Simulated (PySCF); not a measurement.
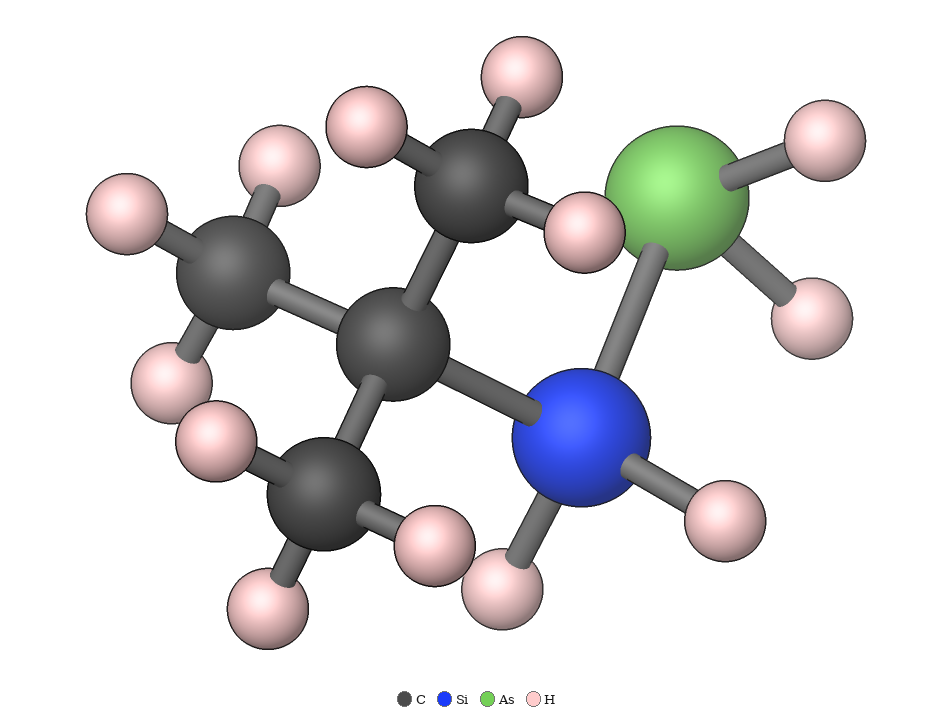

Every bond is drawn as one stick, whatever its order.

Computed geometry: GFN2-xTB optimisation. No frequency run is at hand to confirm it as a minimum.

Question: Which formula does it have?

Answer: C4H13AsSi, 19 atoms: 4 carbon, 13 hydrogen, 1 arsenic and 1 silicon.

Question: Does it have rings?

Answer: It has no ring.

Question: What is the point group of this geometry?

Answer: C1.

Question: Count the bonded pairs by element.

Answer: 9 C–H, 3 C–C, 2 Si–H, 2 As–H, 1 C–Si, 1 As–Si.

Question: Name functional groups in it.

Answer: Among them: Si–H bond.

The parts below concern this one geometry. Atoms keep their numbers from picture to picture.

## Shape

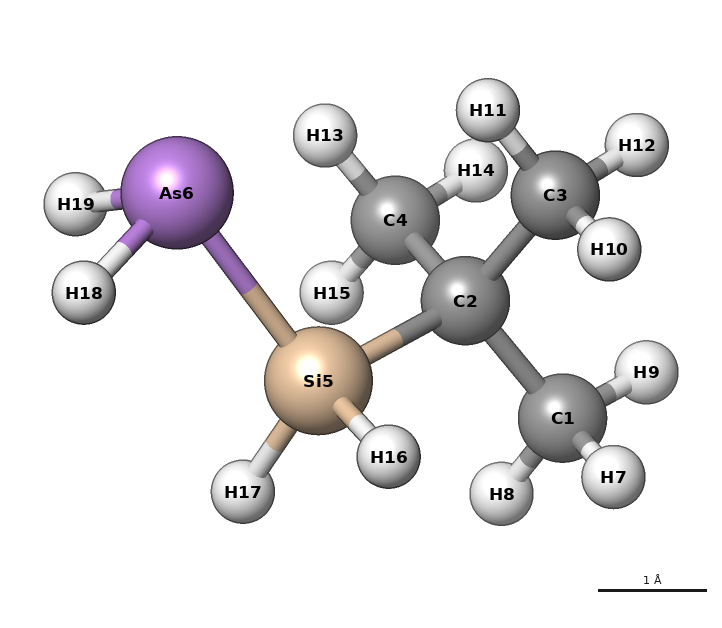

No frequency run is at hand to confirm it as a minimum.

Give the bond lengths. Leave out bonds to hydrogen.

| bond | length (Å) | order |
| --- | --- | --- |
| C1–C2 | 1.525 | single |
| C2–C3 | 1.527 | single |
| C2–C4 | 1.527 | single |
| C2–Si5 | 1.921 | single |
| Si5–As6 | 2.327 | single |

## Electronic properties

No frequency run is at hand to confirm it as a minimum. Properties computed with PBE0/pcSseg-1, gas phase (PySCF 2.14.0).

Question: Give the HOMO energy (Kohn–Sham orbital) at this level.

Answer: −7.51 eV.

Question: Give the dipole moment at this level.

Answer: 0.64 D.

Question: What is the LUMO energy (Kohn–Sham orbital)?

Answer: 0.27 eV.

## NMR shielding

The questions are on isotropic NMR shieldings of the H atoms. No frequency run is at hand to confirm it as a minimum. Level of theory: GIAO PBE0/pcSseg-1 NMR shielding, non-relativistic, gas phase (PySCF 2.14.0).

Give the isotropic NMR shieldings of the H atoms atom by atom.

```csv
atom,σ (ppm)
H7,30.48
H8,30.52
H9,30.67
H10,30.64
H11,30.06
H12,30.86
H13,30.66
H14,30.84
H15,30.66
H16,27.49
H17,27.20
H18,30.21
H19,30.05
```

## Quadrupole coupling

No frequency run is at hand to confirm it as a minimum. Electric field gradients from the ground-state density, PBE0/pcSseg-1 (PySCF 2.14.0), non-relativistic apart from any core potentials.

Give the largest field-gradient component, the quadrupole coupling constant and the asymmetry for 75As at As6 (Q = 314 mb).

```
atom  V_zz (a.u.)  e²qQ/h (MHz)     η
 As6       −1.945        −143.5  0.46
```

The geometry is semi-empirical. Around As, Si such bond lengths and angles can be off by a tenth of an ångström or more and by several degrees, and values that hang on the shape move with them.

Time and hardware: the PBE0/pcSseg-1 NMR shielding run behind this (19 atoms in its input) took 39 s of wall time on one thread (processor not recorded).
